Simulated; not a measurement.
Molecular dynamics of AlNH6O (part 1 of 4)

AlNH6O, computed with RKS PBE0-D4/cc-pVDZ.

It belongs to a series of runs on one base structure; here: dynamics from the highest image of the converged band. Figures and captions count atoms from 1; the log counts them from 0 in places.

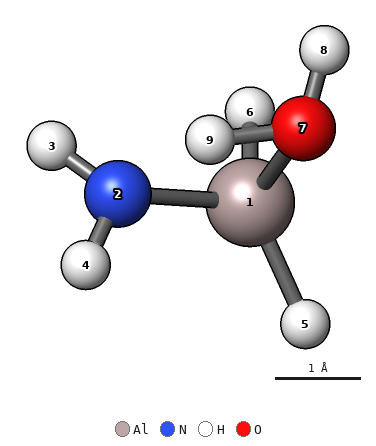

*The structure as given in the input (ball-and-stick view, seen at a tilt; atoms are numbered from 1 in the order of the input). Sticks mark near contacts.*

Bond lengths as drawn: Al–H 1.59 to 1.60 Å, Al–N 1.93 Å, Al–O 1.96 Å, H–N 1.02 Å and H–O 0.97 to 1.13 Å.

Input file:
```yaml
crystal:
  periodic: [false, false, false]
  atoms:
    - { symbol: Al, position_ang: [-0.023569, 0.173545, 0.146773] }
    - { symbol: "N", position_ang: [-0.028001, 0.111164, 2.078325] }
    - { symbol: H, position_ang: [-0.776867, -0.384153, 2.56115] }
    - { symbol: H, position_ang: [0.835697, -0.079095, 2.585668] }
    - { symbol: H, position_ang: [1.408547, 1.4e-05, -0.52957] }
    - { symbol: H, position_ang: [-1.392809, -0.347883, -0.496793] }
    - { symbol: O, position_ang: [-0.269333, 2.046429, 0.686379] }
    - { symbol: H, position_ang: [-1.115252, 2.485019, 0.530394] }
    - { symbol: H, position_ang: [-0.264616, 1.471462, 1.657573] }
basis:
  gaussian: { orbitals: cc-pVDZ }
hamiltonian:
  xc: pbe0
  dispersion: d4
md:
  timestep: 0.5
  n_steps: 200
  ensemble: nve
  temperature: 300.0
  initial_velocities: maxwell_boltzmann
  seed: 6854
```

Run on 1 thread of Arm Neoverse V1, 24 GiB of memory available, shared host.

Launched with:
```bash
dft run input.yaml --threads 1 --pin off --max-ram 2048MiB --backend cpu --events-out ev --progress --plain --runs-dir out
```

Output:
```
Engine: dft, aarch64-unknown-linux-gnu
Functional definition: PBE0
  parameter a = 0.25
  parameter kappa = 0.804
  parameter beta = 0.06672455060314922
  exchange = (1 - a)*pbe_x(kappa = kappa, mu = beta*pi^2/3) + a*exact_x
  correlation = pbe_c(beta = beta)
820 factors; integrals over basis functions are off by at most 2.7e-4 eV
mean field evaluation 1: about -10219.0642 eV, gradient 6.0e1 eV
mean field evaluation 2: about -10211.8823 eV, gradient 8.2e1 eV
mean field evaluation 4: about -10225.7551 eV, gradient 8.4e-1 eV
mean field evaluation 8: about -10225.7782 eV, gradient 1.3e-2 eV
mean field -10225.77824489 eV, -375.7904192182 hartree, gradient 5.8e-5 eV, S^2 0.000000; 0 other end points of the search recorded, 0 dependent functions left out
the calculation of the forces begins
reference -10225.77827668 eV, -375.7904203864 hartree; 17, 17 occupied and 59, 59 virtual orbitals, 820 factors
md step     0: t =     0.00 fs  T =   300.0 K  F+E_penalty+E_count = -10225.88119858 eV  E_kin = 0.271446 eV  conserved = -10225.60975258 eV  (22 SCF iters)
these checks for a lower state are left out or cut short: starts, cluster_reference, orbital_swaps, neighbouring_geometries, increment
820 factors; integrals over basis functions are off by at most 2.8e-4 eV
mean field evaluation 16: about -10225.7510 eV, gradient 2.6e-3 eV
mean field -10225.77203384 eV, -375.7901909663 hartree, gradient 1.4e-5 eV, S^2 0.000000; 0 other end points of the search recorded, 0 dependent functions left out
the calculation of the forces begins
reference -10225.77206554 eV, -375.7901921314 hartree; 17, 17 occupied and 59, 59 virtual orbitals, 820 factors
md step     1: t =     0.50 fs  T =   293.2 K  F+E_penalty+E_count = -10225.87494259 eV  E_kin = 0.265310 eV  conserved = -10225.60963293 eV  (28 SCF iters)
[... from here on the SCF iterations and repeated set-up lines of each step are left out, up to the last step ...]
md step     2: t =     1.00 fs  T =   274.8 K  F+E_penalty+E_count = -10225.85796861 eV  E_kin = 0.248630 eV  conserved = -10225.60933855 eV  (28 SCF iters)
md step     3: t =     1.50 fs  T =   249.6 K  F+E_penalty+E_count = -10225.83479072 eV  E_kin = 0.225813 eV  conserved = -10225.60897792 eV  (28 SCF iters)
md step     4: t =     2.00 fs  T =   223.5 K  F+E_penalty+E_count = -10225.81093889 eV  E_kin = 0.202244 eV  conserved = -10225.60869447 eV  (28 SCF iters)
md step     5: t =     2.50 fs  T =   201.4 K  F+E_penalty+E_count = -10225.79078131 eV  E_kin = 0.182193 eV  conserved = -10225.60858782 eV  (29 SCF iters)
md step     6: t =     3.00 fs  T =   185.0 K  F+E_penalty+E_count = -10225.77602084 eV  E_kin = 0.167365 eV  conserved = -10225.60865577 eV  (28 SCF iters)
md step     7: t =     3.50 fs  T =   173.4 K  F+E_penalty+E_count = -10225.76571017 eV  E_kin = 0.156905 eV  conserved = -10225.60880498 eV  (29 SCF iters)
md step     8: t =     4.00 fs  T =   164.4 K  F+E_penalty+E_count = -10225.75763363 eV  E_kin = 0.148714 eV  conserved = -10225.60891968 eV  (29 SCF iters)
md step     9: t =     4.50 fs  T =   156.0 K  F+E_penalty+E_count = -10225.75005763 eV  E_kin = 0.141128 eV  conserved = -10225.60892985 eV  (29 SCF iters)
md step    10: t =     5.00 fs  T =   148.1 K  F+E_penalty+E_count = -10225.74281889 eV  E_kin = 0.133982 eV  conserved = -10225.60883737 eV  (29 SCF iters)
md step    11: t =     5.50 fs  T =   142.2 K  F+E_penalty+E_count = -10225.73733208 eV  E_kin = 0.128635 eV  conserved = -10225.60869732 eV  (28 SCF iters)
md step    12: t =     6.00 fs  T =   140.6 K  F+E_penalty+E_count = -10225.73575936 eV  E_kin = 0.127177 eV  conserved = -10225.60858274 eV  (28 SCF iters)
md step    13: t =     6.50 fs  T =   145.1 K  F+E_penalty+E_count = -10225.73987460 eV  E_kin = 0.131321 eV  conserved = -10225.60855388 eV  (29 SCF iters)
md step    14: t =     7.00 fs  T =   156.3 K  F+E_penalty+E_count = -10225.75010543 eV  E_kin = 0.141464 eV  conserved = -10225.60864109 eV  (28 SCF iters)
md step    15: t =     7.50 fs  T =   172.6 K  F+E_penalty+E_count = -10225.76504445 eV  E_kin = 0.156206 eV  conserved = -10225.60883845 eV  (24 SCF iters)
md step    16: t =     8.00 fs  T =   190.6 K  F+E_penalty+E_count = -10225.78154617 eV  E_kin = 0.172442 eV  conserved = -10225.60910443 eV  (29 SCF iters)
md step    17: t =     8.50 fs  T =   205.6 K  F+E_penalty+E_count = -10225.79540556 eV  E_kin = 0.186038 eV  conserved = -10225.60936755 eV  (29 SCF iters)
md step    18: t =     9.00 fs  T =   213.3 K  F+E_penalty+E_count = -10225.80250889 eV  E_kin = 0.192968 eV  conserved = -10225.60954090 eV  (29 SCF iters)
md step    19: t =     9.50 fs  T =   210.7 K  F+E_penalty+E_count = -10225.80020292 eV  E_kin = 0.190653 eV  conserved = -10225.60954971 eV  (29 SCF iters)
md step    20: t =    10.00 fs  T =   197.9 K  F+E_penalty+E_count = -10225.78844063 eV  E_kin = 0.179073 eV  conserved = -10225.60936785 eV  (29 SCF iters)
md step    21: t =    10.50 fs  T =   178.0 K  F+E_penalty+E_count = -10225.77014519 eV  E_kin = 0.161100 eV  conserved = -10225.60904501 eV  (28 SCF iters)
md step    22: t =    11.00 fs  T =   156.6 K  F+E_penalty+E_count = -10225.75039881 eV  E_kin = 0.141700 eV  conserved = -10225.60869899 eV  (29 SCF iters)
md step    23: t =    11.50 fs  T =   139.4 K  F+E_penalty+E_count = -10225.73461623 eV  E_kin = 0.126157 eV  conserved = -10225.60845967 eV  (29 SCF iters)
md step    24: t =    12.00 fs  T =   130.6 K  F+E_penalty+E_count = -10225.72656031 eV  E_kin = 0.118164 eV  conserved = -10225.60839589 eV  (28 SCF iters)
md step    25: t =    12.50 fs  T =   131.3 K  F+E_penalty+E_count = -10225.72729233 eV  E_kin = 0.118813 eV  conserved = -10225.60847980 eV  (28 SCF iters)
md step    26: t =    13.00 fs  T =   140.3 K  F+E_penalty+E_count = -10225.73558001 eV  E_kin = 0.126962 eV  conserved = -10225.60861763 eV  (28 SCF iters)
md step    27: t =    13.50 fs  T =   155.4 K  F+E_penalty+E_count = -10225.74930845 eV  E_kin = 0.140588 eV  conserved = -10225.60872035 eV  (28 SCF iters)
md step    28: t =    14.00 fs  T =   174.7 K  F+E_penalty+E_count = -10225.76686945 eV  E_kin = 0.158115 eV  conserved = -10225.60875448 eV  (28 SCF iters)
md step    29: t =    14.50 fs  T =   197.8 K  F+E_penalty+E_count = -10225.78773750 eV  E_kin = 0.178988 eV  conserved = -10225.60874984 eV  (28 SCF iters)
md step    30: t =    15.00 fs  T =   224.7 K  F+E_penalty+E_count = -10225.81208228 eV  E_kin = 0.203309 eV  conserved = -10225.60877363 eV  (28 SCF iters)
md step    31: t =    15.50 fs  T =   255.2 K  F+E_penalty+E_count = -10225.83978749 eV  E_kin = 0.230892 eV  conserved = -10225.60889553 eV  (28 SCF iters)
md step    32: t =    16.00 fs  T =   287.6 K  F+E_penalty+E_count = -10225.86941726 eV  E_kin = 0.260260 eV  conserved = -10225.60915690 eV  (24 SCF iters)
md step    33: t =    16.50 fs  T =   318.4 K  F+E_penalty+E_count = -10225.89762757 eV  E_kin = 0.288086 eV  conserved = -10225.60954201 eV  (28 SCF iters)
md step    34: t =    17.00 fs  T =   342.1 K  F+E_penalty+E_count = -10225.91945981 eV  E_kin = 0.309506 eV  conserved = -10225.60995358 eV  (28 SCF iters)
md step    35: t =    17.50 fs  T =   353.3 K  F+E_penalty+E_count = -10225.92986265 eV  E_kin = 0.319655 eV  conserved = -10225.61020764 eV  (28 SCF iters)
md step    36: t =    18.00 fs  T =   349.6 K  F+E_penalty+E_count = -10225.92641671 eV  E_kin = 0.316321 eV  conserved = -10225.61009544 eV  (28 SCF iters, 3 dispersion substeps)
md step    37: t =    18.50 fs  T =   334.5 K  F+E_penalty+E_count = -10225.91224272 eV  E_kin = 0.302705 eV  conserved = -10225.60953794 eV  (28 SCF iters, 3 dispersion substeps)
md step    38: t =    19.00 fs  T =   318.4 K  F+E_penalty+E_count = -10225.89682707 eV  E_kin = 0.288080 eV  conserved = -10225.60874704 eV  (28 SCF iters, 3 dispersion substeps)
md step    39: t =    19.50 fs  T =   314.4 K  F+E_penalty+E_count = -10225.89263454 eV  E_kin = 0.284459 eV  conserved = -10225.60817593 eV  (29 SCF iters, 3 dispersion substeps)
md step    40: t =    20.00 fs  T =   331.8 K  F+E_penalty+E_count = -10225.90844730 eV  E_kin = 0.300261 eV  conserved = -10225.60818629 eV  (29 SCF iters, 3 dispersion substeps)
md step    41: t =    20.50 fs  T =   370.7 K  F+E_penalty+E_count = -10225.94416337 eV  E_kin = 0.335418 eV  conserved = -10225.60874581 eV  (29 SCF iters, 3 dispersion substeps)
md step    42: t =    21.00 fs  T =   421.8 K  F+E_penalty+E_count = -10225.99120209 eV  E_kin = 0.381694 eV  conserved = -10225.60950814 eV  (28 SCF iters, 3 dispersion substeps)
md step    43: t =    21.50 fs  T =   472.4 K  F+E_penalty+E_count = -10226.03751780 eV  E_kin = 0.427395 eV  conserved = -10225.61012283 eV  (28 SCF iters, 3 dispersion substeps)
md step    44: t =    22.00 fs  T =   511.2 K  F+E_penalty+E_count = -10226.07294949 eV  E_kin = 0.462536 eV  conserved = -10225.61041319 eV  (28 SCF iters, 3 dispersion substeps)
md step    45: t =    22.50 fs  T =   532.5 K  F+E_penalty+E_count = -10226.09219474 eV  E_kin = 0.481839 eV  conserved = -10225.61035568 eV  (28 SCF iters, 3 dispersion substeps)
md step    46: t =    23.00 fs  T =   536.5 K  F+E_penalty+E_count = -10226.09543678 eV  E_kin = 0.485425 eV  conserved = -10225.61001180 eV  (29 SCF iters, 3 dispersion substeps)
md step    47: t =    23.50 fs  T =   528.3 K  F+E_penalty+E_count = -10226.08753667 eV  E_kin = 0.478050 eV  conserved = -10225.60948677 eV  (28 SCF iters, 3 dispersion substeps)
md step    48: t =    24.00 fs  T =   516.7 K  F+E_penalty+E_count = -10226.07642007 eV  E_kin = 0.467512 eV  conserved = -10225.60890834 eV  (28 SCF iters, 3 dispersion substeps)
md step    49: t =    24.50 fs  T =   511.3 K  F+E_penalty+E_count = -10226.07104624 eV  E_kin = 0.462642 eV  conserved = -10225.60840387 eV  (25 SCF iters, 3 dispersion substeps)
md step    50: t =    25.00 fs  T =   520.8 K  F+E_penalty+E_count = -10226.07933462 eV  E_kin = 0.471251 eV  conserved = -10225.60808333 eV  (28 SCF iters, 3 dispersion substeps)
md step    51: t =    25.50 fs  T =   550.7 K  F+E_penalty+E_count = -10226.10635319 eV  E_kin = 0.498322 eV  conserved = -10225.60803087 eV  (28 SCF iters, 3 dispersion substeps)
md step    52: t =    26.00 fs  T =   601.9 K  F+E_penalty+E_count = -10226.15293913 eV  E_kin = 0.544637 eV  conserved = -10225.60830216 eV  (28 SCF iters, 3 dispersion substeps)
md step    53: t =    26.50 fs  T =   669.7 K  F+E_penalty+E_count = -10226.21483935 eV  E_kin = 0.605923 eV  conserved = -10225.60891655 eV  (28 SCF iters, 3 dispersion substeps)
md step    54: t =    27.00 fs  T =   743.5 K  F+E_penalty+E_count = -10226.28253704 eV  E_kin = 0.672709 eV  conserved = -10225.60982848 eV  (28 SCF iters, 3 dispersion substeps)
md step    55: t =    27.50 fs  T =   808.3 K  F+E_penalty+E_count = -10226.34219960 eV  E_kin = 0.731322 eV  conserved = -10225.61087748 eV  (29 SCF iters, 3 dispersion substeps)
md step    56: t =    28.00 fs  T =   847.4 K  F+E_penalty+E_count = -10226.37848680 eV  E_kin = 0.766757 eV  conserved = -10225.61172960 eV  (28 SCF iters, 3 dispersion substeps)
md step    57: t =    28.50 fs  T =   848.8 K  F+E_penalty+E_count = -10226.37991746 eV  E_kin = 0.768020 eV  conserved = -10225.61189738 eV  (27 SCF iters, 3 dispersion substeps)
md step    58: t =    29.00 fs  T =   812.5 K  F+E_penalty+E_count = -10226.34617039 eV  E_kin = 0.735194 eV  conserved = -10225.61097620 eV  (26 SCF iters, 3 dispersion substeps)
md step    59: t =    29.50 fs  T =   756.3 K  F+E_penalty+E_count = -10226.29345526 eV  E_kin = 0.684323 eV  conserved = -10225.60913227 eV  (27 SCF iters, 3 dispersion substeps)
md step    60: t =    30.00 fs  T =   711.3 K  F+E_penalty+E_count = -10226.25099548 eV  E_kin = 0.643604 eV  conserved = -10225.60739124 eV  (27 SCF iters, 3 dispersion substeps)
md step    61: t =    30.50 fs  T =   705.5 K  F+E_penalty+E_count = -10226.24537836 eV  E_kin = 0.638373 eV  conserved = -10225.60700521 eV  (27 SCF iters, 3 dispersion substeps)
md step    62: t =    31.00 fs  T =   745.2 K  F+E_penalty+E_count = -10226.28246001 eV  E_kin = 0.674232 eV  conserved = -10225.60822843 eV  (27 SCF iters, 3 dispersion substeps)
md step    63: t =    31.50 fs  T =   810.8 K  F+E_penalty+E_count = -10226.34372662 eV  E_kin = 0.733654 eV  conserved = -10225.61007279 eV  (27 SCF iters, 3 dispersion substeps)
md step    64: t =    32.00 fs  T =   872.1 K  F+E_penalty+E_count = -10226.40044606 eV  E_kin = 0.789076 eV  conserved = -10225.61137018 eV  (27 SCF iters, 3 dispersion substeps)
md step    65: t =    32.50 fs  T =   905.7 K  F+E_penalty+E_count = -10226.43114681 eV  E_kin = 0.819484 eV  conserved = -10225.61166288 eV  (27 SCF iters, 3 dispersion substeps)
md step    66: t =    33.00 fs  T =   904.3 K  F+E_penalty+E_count = -10226.42939288 eV  E_kin = 0.818242 eV  conserved = -10225.61115136 eV  (27 SCF iters, 3 dispersion substeps)
md step    67: t =    33.50 fs  T =   874.6 K  F+E_penalty+E_count = -10226.40159985 eV  E_kin = 0.791348 eV  conserved = -10225.61025234 eV  (27 SCF iters, 3 dispersion substeps)
md step    68: t =    34.00 fs  T =   830.7 K  F+E_penalty+E_count = -10226.36095125 eV  E_kin = 0.751636 eV  conserved = -10225.60931487 eV  (25 SCF iters, 3 dispersion substeps)
md step    69: t =    34.50 fs  T =   788.3 K  F+E_penalty+E_count = -10226.32185314 eV  E_kin = 0.713296 eV  conserved = -10225.60855735 eV  (28 SCF iters, 3 dispersion substeps)
md step    70: t =    35.00 fs  T =   760.5 K  F+E_penalty+E_count = -10226.29622248 eV  E_kin = 0.688122 eV  conserved = -10225.60810043 eV  (28 SCF iters, 3 dispersion substeps)
md step    71: t =    35.50 fs  T =   755.2 K  F+E_penalty+E_count = -10226.29131695 eV  E_kin = 0.683306 eV  conserved = -10225.60801053 eV  (28 SCF iters, 3 dispersion substeps)
md step    72: t =    36.00 fs  T =   773.9 K  F+E_penalty+E_count = -10226.30853138 eV  E_kin = 0.700208 eV  conserved = -10225.60832325 eV  (27 SCF iters, 3 dispersion substeps)
md step    73: t =    36.50 fs  T =   811.0 K  F+E_penalty+E_count = -10226.34284265 eV  E_kin = 0.733806 eV  conserved = -10225.60903620 eV  (27 SCF iters, 3 dispersion substeps)
md step    74: t =    37.00 fs  T =   854.3 K  F+E_penalty+E_count = -10226.38301724 eV  E_kin = 0.772947 eV  conserved = -10225.61007015 eV  (27 SCF iters, 3 dispersion substeps)
md step    75: t =    37.50 fs  T =   886.4 K  F+E_penalty+E_count = -10226.41318586 eV  E_kin = 0.801990 eV  conserved = -10225.61119612 eV  (27 SCF iters, 3 dispersion substeps)
md step    76: t =    38.00 fs  T =   889.5 K  F+E_penalty+E_count = -10226.41680433 eV  E_kin = 0.804835 eV  conserved = -10225.61196930 eV  (27 SCF iters, 3 dispersion substeps)
md step    77: t =    38.50 fs  T =   853.1 K  F+E_penalty+E_count = -10226.38372749 eV  E_kin = 0.771930 eV  conserved = -10225.61179734 eV  (27 SCF iters, 3 dispersion substeps)
md step    78: t =    39.00 fs  T =   783.1 K  F+E_penalty+E_count = -10226.31889371 eV  E_kin = 0.708562 eV  conserved = -10225.61033162 eV  (26 SCF iters, 3 dispersion substeps)
md step    79: t =    39.50 fs  T =   705.6 K  F+E_penalty+E_count = -10226.24649968 eV  E_kin = 0.638401 eV  conserved = -10225.60809878 eV  (27 SCF iters, 3 dispersion substeps)
md step    80: t =    40.00 fs  T =   657.0 K  F+E_penalty+E_count = -10226.20102135 eV  E_kin = 0.594443 eV  conserved = -10225.60657810 eV  (27 SCF iters, 3 dispersion substeps)
md step    81: t =    40.50 fs  T =   661.3 K  F+E_penalty+E_count = -10226.20531198 eV  E_kin = 0.598329 eV  conserved = -10225.60698294 eV  (27 SCF iters, 3 dispersion substeps)
md step    82: t =    41.00 fs  T =   712.2 K  F+E_penalty+E_count = -10226.25335033 eV  E_kin = 0.644414 eV  conserved = -10225.60893656 eV  (27 SCF iters, 3 dispersion substeps)
md step    83: t =    41.50 fs  T =   778.7 K  F+E_penalty+E_count = -10226.31553720 eV  E_kin = 0.704597 eV  conserved = -10225.61093972 eV  (26 SCF iters, 3 dispersion substeps)
md step    84: t =    42.00 fs  T =   827.2 K  F+E_penalty+E_count = -10226.36032547 eV  E_kin = 0.748439 eV  conserved = -10225.61188690 eV  (27 SCF iters, 3 dispersion substeps)
md step    85: t =    42.50 fs  T =   839.5 K  F+E_penalty+E_count = -10226.37125371 eV  E_kin = 0.759588 eV  conserved = -10225.61166592 eV  (27 SCF iters, 3 dispersion substeps)
md step    86: t =    43.00 fs  T =   816.8 K  F+E_penalty+E_count = -10226.34981187 eV  E_kin = 0.739076 eV  conserved = -10225.61073569 eV  (27 SCF iters, 3 dispersion substeps)
md step    87: t =    43.50 fs  T =   773.2 K  F+E_penalty+E_count = -10226.30919505 eV  E_kin = 0.699589 eV  conserved = -10225.60960629 eV  (25 SCF iters, 3 dispersion substeps)
md step    88: t =    44.00 fs  T =   727.1 K  F+E_penalty+E_count = -10226.26651061 eV  E_kin = 0.657881 eV  conserved = -10225.60862929 eV  (27 SCF iters, 3 dispersion substeps)
md step    89: t =    44.50 fs  T =   695.2 K  F+E_penalty+E_count = -10226.23701749 eV  E_kin = 0.629021 eV  conserved = -10225.60799650 eV  (27 SCF iters, 3 dispersion substeps)
md step    90: t =    45.00 fs  T =   688.5 K  F+E_penalty+E_count = -10226.23077167 eV  E_kin = 0.622976 eV  conserved = -10225.60779595 eV  (27 SCF iters, 3 dispersion substeps)
md step    91: t =    45.50 fs  T =   710.6 K  F+E_penalty+E_count = -10226.25098068 eV  E_kin = 0.642922 eV  conserved = -10225.60805872 eV  (27 SCF iters, 3 dispersion substeps)
md step    92: t =    46.00 fs  T =   756.7 K  F+E_penalty+E_count = -10226.29342905 eV  E_kin = 0.684658 eV  conserved = -10225.60877141 eV  (27 SCF iters, 3 dispersion substeps)
md step    93: t =    46.50 fs  T =   814.5 K  F+E_penalty+E_count = -10226.34679429 eV  E_kin = 0.736942 eV  conserved = -10225.60985230 eV  (27 SCF iters, 3 dispersion substeps)
md step    94: t =    47.00 fs  T =   865.5 K  F+E_penalty+E_count = -10226.39422806 eV  E_kin = 0.783141 eV  conserved = -10225.61108684 eV  (26 SCF iters, 3 dispersion substeps)
md step    95: t =    47.50 fs  T =   889.7 K  F+E_penalty+E_count = -10226.41710682 eV  E_kin = 0.805052 eV  conserved = -10225.61205514 eV  (27 SCF iters, 3 dispersion substeps)
md step    96: t =    48.00 fs  T =   872.7 K  F+E_penalty+E_count = -10226.40182217 eV  E_kin = 0.789662 eV  conserved = -10225.61216063 eV  (27 SCF iters, 3 dispersion substeps)
md step    97: t =    48.50 fs  T =   815.4 K  F+E_penalty+E_count = -10226.34873444 eV  E_kin = 0.737783 eV  conserved = -10225.61095113 eV  (27 SCF iters, 3 dispersion substeps)
md step    98: t =    49.00 fs  T =   739.8 K  F+E_penalty+E_count = -10226.27810399 eV  E_kin = 0.669361 eV  conserved = -10225.60874268 eV  (27 SCF iters, 3 dispersion substeps)
md step    99: t =    49.50 fs  T =   682.3 K  F+E_penalty+E_count = -10226.22422305 eV  E_kin = 0.617339 eV  conserved = -10225.60688409 eV  (27 SCF iters, 3 dispersion substeps)
md step   100: t =    50.00 fs  T =   672.4 K  F+E_penalty+E_count = -10226.21516120 eV  E_kin = 0.608376 eV  conserved = -10225.60678534 eV  (27 SCF iters, 3 dispersion substeps)
md step   101: t =    50.50 fs  T =   711.8 K  F+E_penalty+E_count = -10226.25252688 eV  E_kin = 0.644073 eV  conserved = -10225.60845371 eV  (27 SCF iters, 3 dispersion substeps)
md step   102: t =    51.00 fs  T =   774.4 K  F+E_penalty+E_count = -10226.31122907 eV  E_kin = 0.700683 eV  conserved = -10225.61054563 eV  (27 SCF iters, 3 dispersion substeps)
```

The PBE0-D4/cc-pVDZ dynamics run behind this (9 atoms in its input) took 8.5 min on one thread of Arm Neoverse V1. The machine was shared with other jobs. The program was a development build.
